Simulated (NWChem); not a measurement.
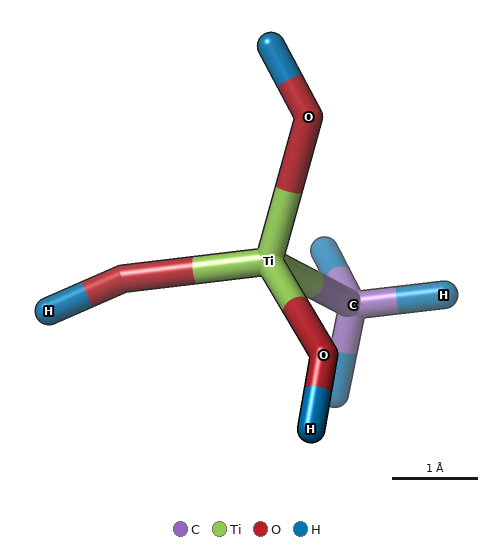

*The structure as given in the input (stick view, seen at a tilt). Sticks mark near contacts.*

Energy and gradient calculation, with input and output: CH6O3Ti (part 1 of 2)

System: CH6O3Ti, SMILES [CH3][Ti]([OH])([OH])[OH].
Method: HF/def2-SVP, RHF (NWChem 7.3.0).

The geometry comes from this level: PBE0-D4/def2-TZVP.

### Input file
```
start ch6o3ti
title "CH6O3Ti"
memory stack 880 mb heap 220 mb global 1100 mb
charge 0

geometry noautosym nocenter noautoz
  C       -1.544300       0.018000       0.008200
  Ti       0.522800       0.038300       0.127300
  O        0.916400      -0.543000       1.783500
  O        0.988500       1.757400      -0.073000
  O        1.057600      -1.059100      -1.164100
  H       -1.958400       0.654800       0.794700
  H       -1.870400       0.389300      -0.967600
  H       -1.909300      -1.004700       0.140700
  H        1.201500      -1.392900       2.119100
  H        1.165800       2.384600      -0.771900
  H        1.495000      -1.299700      -1.976200
end

basis spherical bse
  * library def2-SVP
end

scf
  thresh 1e-08
  maxiter 80
end

task scf gradient
```

Run on 1 thread of Intel Xeon (Sapphire Rapids), 16 GiB of memory available, shared host.

Run as:
```bash
nwchem ch6o3ti.nw > ch6o3ti.out
```

### Output
```
Northwest Computational Chemistry Package (NWChem) 7.3.0
             --------------------------------------------------------

           Job information
           ---------------

    nwchem branch   = 7.3.0
    use scalapack   = T
    input           = ch6o3ti.nw
    prefix          = ch6o3ti.
    data base       = ./ch6o3ti.db
    status          = startup
    nproc           =        1

           Memory information
           ------------------

    heap     =     28835836 doubles =      220.0 Mbytes
    stack    =    115343361 doubles =      880.0 Mbytes
    global   =    144179200 doubles =     1100.0 Mbytes (distinct from heap & stack)
    total    =    288358397 doubles =     2200.0 Mbytes
    verify   = yes
    hardfail = no

           Directory information
           ---------------------

  0 permanent = .
  0 scratch   = .

                                NWChem Input Module
                                -------------------

                                      CH6O3Ti
                                      -------

 Scaling coordinates for geometry "geometry" by  1.889725989
 (inverse scale =  0.529177249)

                             Geometry "geometry" -> ""
                             -------------------------

 Output coordinates in angstroms (scale by  1.889725989 to convert to a.u.)

  No.       Tag          Charge          X              Y              Z
 ---- ---------------- ---------- -------------- -------------- --------------
    1 C                    6.0000    -1.54430000     0.01800000     0.00820000
    2 Ti                  22.0000     0.52280000     0.03830000     0.12730000
    3 O                    8.0000     0.91640000    -0.54300000     1.78350000
    4 O                    8.0000     0.98850000     1.75740000    -0.07300000
    5 O                    8.0000     1.05760000    -1.05910000    -1.16410000
    6 H                    1.0000    -1.95840000     0.65480000     0.79470000
    7 H                    1.0000    -1.87040000     0.38930000    -0.96760000
    8 H                    1.0000    -1.90930000    -1.00470000     0.14070000
    9 H                    1.0000     1.20150000    -1.39290000     2.11910000
   10 H                    1.0000     1.16580000     2.38460000    -0.77190000
   11 H                    1.0000     1.49500000    -1.29970000    -1.97620000

      Atomic Mass
      -----------

      C                 12.000000
      Ti                45.948000
      O                 15.994910
      H                  1.007825

 Effective nuclear repulsion energy (a.u.)     320.1167667646

            Nuclear Dipole moment (a.u.)
            ----------------------------
        X                 Y               Z
 ---------------- ---------------- ----------------
    45.4668072852     3.6365886924    12.3962245399

            XYZ format geometry
            -------------------
    11
 geometry
 C                    -1.54430000     0.01800000     0.00820000
 Ti                    0.52280000     0.03830000     0.12730000
 O                     0.91640000    -0.54300000     1.78350000
 O                     0.98850000     1.75740000    -0.07300000
 O                     1.05760000    -1.05910000    -1.16410000
 H                    -1.95840000     0.65480000     0.79470000
 H                    -1.87040000     0.38930000    -0.96760000
 H                    -1.90930000    -1.00470000     0.14070000
 H                     1.20150000    -1.39290000     2.11910000
 H                     1.16580000     2.38460000    -0.77190000
 H                     1.49500000    -1.29970000    -1.97620000

 ==============================================================================
                                internuclear distances
 ------------------------------------------------------------------------------
       center one      |      center two      | atomic units |  angstroms
 ------------------------------------------------------------------------------
    2 Ti               |   1 C                |     3.91292  |     2.07063
    3 O                |   2 Ti               |     3.39932  |     1.79884
    4 O                |   2 Ti               |     3.38694  |     1.79229
    5 O                |   2 Ti               |     3.35819  |     1.77708
    6 H                |   1 C                |     2.06627  |     1.09342
    7 H                |   1 C                |     2.06698  |     1.09380
    8 H                |   1 C                |     2.06724  |     1.09394
    9 H                |   3 O                |     1.80885  |     0.95720
   10 H                |   4 O                |     1.80593  |     0.95565
   11 H                |   5 O                |     1.80141  |     0.95326
 ------------------------------------------------------------------------------
                         number of included internuclear distances:         10
 ==============================================================================

 ==============================================================================
                                 internuclear angles
 ------------------------------------------------------------------------------
        center 1       |       center 2       |       center 3       |  degrees
 ------------------------------------------------------------------------------
    2 Ti               |   1 C                |   6 H                |   109.33
    2 Ti               |   1 C                |   7 H                |   110.22
    2 Ti               |   1 C                |   8 H                |   109.59
    6 H                |   1 C                |   7 H                |   109.34
    6 H                |   1 C                |   8 H                |   109.33
    7 H                |   1 C                |   8 H                |   109.02
    1 C                |   2 Ti               |   3 O                |   105.56
    1 C                |   2 Ti               |   4 O                |   105.21
    1 C                |   2 Ti               |   5 O                |   104.63
    3 O                |   2 Ti               |   4 O                |   110.85
    3 O                |   2 Ti               |   5 O                |   113.81
    4 O                |   2 Ti               |   5 O                |   115.65
    2 Ti               |   3 O                |   9 H                |   132.45
    2 Ti               |   4 O                |  10 H                |   139.41
    2 Ti               |   5 O                |  11 H                |   155.93
 ------------------------------------------------------------------------------
                            number of included internuclear angles:         15
 ==============================================================================

 Summary of "ao basis" -> "" (spherical)
 ------------------------------------------------------------------------------
       Tag                 Description            Shells   Functions and Types
 ---------------- ------------------------------  ------  ---------------------
 *                          def2-SVP                  on all atoms

                      Basis "ao basis" -> "ao basis" (spherical)
                      -----
  [basis functions not shown]

 Summary of "ao basis" -> "ao basis" (spherical)
 ------------------------------------------------------------------------------
       Tag                 Description            Shells   Functions and Types
 ---------------- ------------------------------  ------  ---------------------
 C                          def2-SVP                 6       14   3s2p1d
 Ti                         def2-SVP                11       31   5s3p2d1f
 O                          def2-SVP                 6       14   3s2p1d
 H                          def2-SVP                 3        5   2s1p

                                 NWChem SCF Module
                                 -----------------

                                      CH6O3Ti

  ao basis        = "ao basis"
  functions       =   117
  atoms           =    11
  closed shells   =    29
  open shells     =     0
  charge          =   0.00
  wavefunction    = RHF
  input vectors   = atomic
  output vectors  = ./ch6o3ti.movecs
  use symmetry    = F
  symmetry adapt  = F

 Summary of "ao basis" -> "ao basis" (spherical)
 ------------------------------------------------------------------------------
       Tag                 Description            Shells   Functions and Types
 ---------------- ------------------------------  ------  ---------------------
 C                          def2-SVP                 6       14   3s2p1d
 Ti                         def2-SVP                11       31   5s3p2d1f
 O                          def2-SVP                 6       14   3s2p1d
 H                          def2-SVP                 3        5   2s1p

 Forming initial guess at       0.1s

      Superposition of Atomic Density Guess
      -------------------------------------

 Sum of atomic energies:       -1112.95249277

      Non-variational initial energy
      ------------------------------

 Total energy =   -1113.943559
 1-e energy   =   -2160.945001
 2-e energy   =     726.884676
 HOMO         =      -0.335111
 LUMO         =      -0.030325

 Starting SCF solution at       0.7s

 ----------------------------------------------
         Quadratically convergent ROHF

 Convergence threshold     :          1.000E-08
 Maximum no. of iterations :           80
 Final Fock-matrix accuracy:          1.000E-10
 ----------------------------------------------

              iter       energy          gnorm     gmax       time
             ----- ------------------- --------- --------- --------
                 1    -1113.8479482188  2.31D+00  3.53D-01      2.4
                 2    -1114.1432884732  5.08D-01  7.53D-02      7.4
                 3    -1114.1685201845  3.53D-02  8.21D-03     12.7
                 4    -1114.1687818299  9.02D-04  1.63D-04     19.3
                 5    -1114.1687819671  7.22D-07  1.60D-07     30.5
                 6    -1114.1687819671  4.24D-10  1.15D-10     41.9

       Final RHF  results
       ------------------

         Total SCF energy =  -1114.168781967071
      One-electron energy =  -2164.261014881601
      Two-electron energy =    729.975466149956
 Nuclear repulsion energy =    320.116766764574

        Time for solution =     41.2s

             Final eigenvalues
             -----------------

              1
    1 -183.4875
    2  -21.6613
    3  -20.5470
    4  -20.5369
    5  -20.5328
    6  -18.0350
    7  -18.0349
    8  -18.0339
    9  -11.1970
   10   -3.0200
   11   -1.9470
   12   -1.9434
   13   -1.9294
   14   -1.2806
   15   -1.2670
   16   -1.2608
   17   -0.8955
   18   -0.6952
   19   -0.6699
   20   -0.6624
   21   -0.5465
   22   -0.5446
   23   -0.5318
   24   -0.5201
   25   -0.5083
   26   -0.4940
   27   -0.4916
   28   -0.4798
   29   -0.4008
   30    0.0625
   31    0.1323
   32    0.1359
   33    0.1408
   34    0.1525
   35    0.1636
   36    0.2131
   37    0.2136
   38    0.2238
   39    0.2681

                       ROHF Final Molecular Orbital Analysis
                       -------------------------------------

 Vector   14  Occ=2.000000D+00  E=-1.280610D+00
              MO Center=  1.1D+00, -5.6D-01, -7.7D-01, r^2= 2.5D+00
   Bfn.  Coefficient  Atom+Function         Bfn.  Coefficient  Atom+Function
  ----- ------------  ---------------      ----- ------------  ---------------
    75      0.479821   5 O  s                76      0.333286   5 O  s
    74      0.246065   5 O  s                61      0.220935   4 O  s
   113      0.183928  11 H  s                47      0.178297   3 O  s
    62      0.153279   4 O  s

 Vector   15  Occ=2.000000D+00  E=-1.266987D+00
              MO Center=  1.0D+00,  7.1D-01, -1.6D-01, r^2= 3.2D+00
   Bfn.  Coefficient  Atom+Function         Bfn.  Coefficient  Atom+Function
  ----- ------------  ---------------      ----- ------------  ---------------
    61      0.430865   4 O  s                62      0.293565   4 O  s
    75     -0.278295   5 O  s                60      0.220678   4 O  s
    47      0.214207   3 O  s                76     -0.188664   5 O  s
   108      0.165354  10 H  s                24     -0.162377   2 Ti py

 Vector   16  Occ=2.000000D+00  E=-1.260777D+00
              MO Center=  9.6D-01, -7.7D-02,  1.3D+00, r^2= 2.5D+00
   Bfn.  Coefficient  Atom+Function         Bfn.  Coefficient  Atom+Function
  ----- ------------  ---------------      ----- ------------  ---------------
    47      0.481007   3 O  s                48      0.331664   3 O  s
    61     -0.274118   4 O  s                46      0.246362   3 O  s
    62     -0.190702   4 O  s               103      0.181425   9 H  s
    25     -0.163573   2 Ti pz

 Vector   17  Occ=2.000000D+00  E=-8.955301D-01
              MO Center= -1.7D+00,  1.5D-02, -7.6D-04, r^2= 1.1D+00
   Bfn.  Coefficient  Atom+Function         Bfn.  Coefficient  Atom+Function
  ----- ------------  ---------------      ----- ------------  ---------------
     2      0.460845   1 C  s                 1     -0.244276   1 C  s
    93      0.196272   7 H  s                98      0.195736   8 H  s
    88      0.194601   6 H  s                 3      0.188615   1 C  s

 Vector   18  Occ=2.000000D+00  E=-6.952157D-01
              MO Center=  1.1D+00, -6.7D-01, -1.0D+00, r^2= 2.0D+00
   Bfn.  Coefficient  Atom+Function         Bfn.  Coefficient  Atom+Function
  ----- ------------  ---------------      ----- ------------  ---------------
    79      0.394067   5 O  pz              113     -0.321694  11 H  s
    82      0.231448   5 O  pz               77     -0.207068   5 O  px
    17     -0.188172   2 Ti s                76      0.182897   5 O  s
    78      0.158817   5 O  py

 Vector   19  Occ=2.000000D+00  E=-6.698602D-01
              MO Center=  9.7D-01,  1.1D+00,  1.5D-02, r^2= 2.5D+00
   Bfn.  Coefficient  Atom+Function         Bfn.  Coefficient  Atom+Function
  ----- ------------  ---------------      ----- ------------  ---------------
    64      0.345368   4 O  py              108      0.308561  10 H  s
    65     -0.267633   4 O  pz               67      0.212503   4 O  py
    24      0.194857   2 Ti py               62     -0.189428   4 O  s
    50      0.157829   3 O  py
```

Run time: the NWChem run behind this (11 atoms in its input) needed 49 s (wall time) on one thread of Intel Xeon Platinum 8488C (Sapphire Rapids). The machine was shared, so the time is rough.
